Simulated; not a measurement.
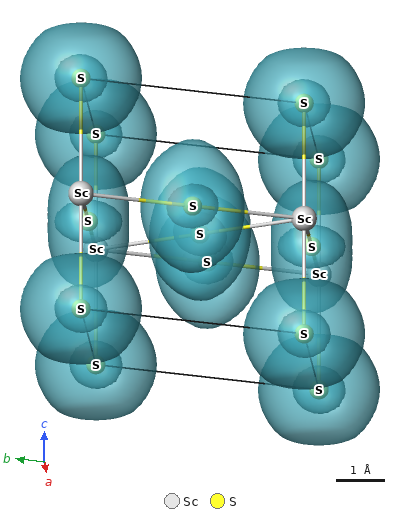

Figure. ScS4. Isosurface of the ELF at 0.7 (cyan), seen at an oblique angle. Only the valence region is drawn (cores and ρ < 0.01 e/Å³ removed). Sticks mark near contacts.

Space group P6/mmm; a structure generated by program, which may or may not match a known phase; computed without spin polarisation.

Method: DFT PBE, scalar-relativistic, plane waves, PAW.

Core electrons are frozen (PAW), and the valence fields are smoothed inside the atomic spheres.

### Identify the bonds, lone pairs and shells in this picture.

The surface consists of four regions wrapped around S (the valence shell of each), counted in one cell of 5 atoms. Regions shared between cells count once.

Values along some short contacts:
Sc–S (2.49 Å): the ELF peaks at about 0.90 in the valence shell of S, 0.9 Å from its nucleus, and is about 0.45 at the midpoint. Sc–S (2.63 Å): the ELF peaks at about 0.85 in the valence shell of S, 0.9 Å from its nucleus, and is about 0.35 at the midpoint.

Timing: the PBE cell relaxation behind this (5 atoms in its input) took 38 s on one thread of AMD EPYC 7B13 (Zen 3), with a peak memory of 0.59 GiB. The host was shared, so the time is rough. The program was a development build.
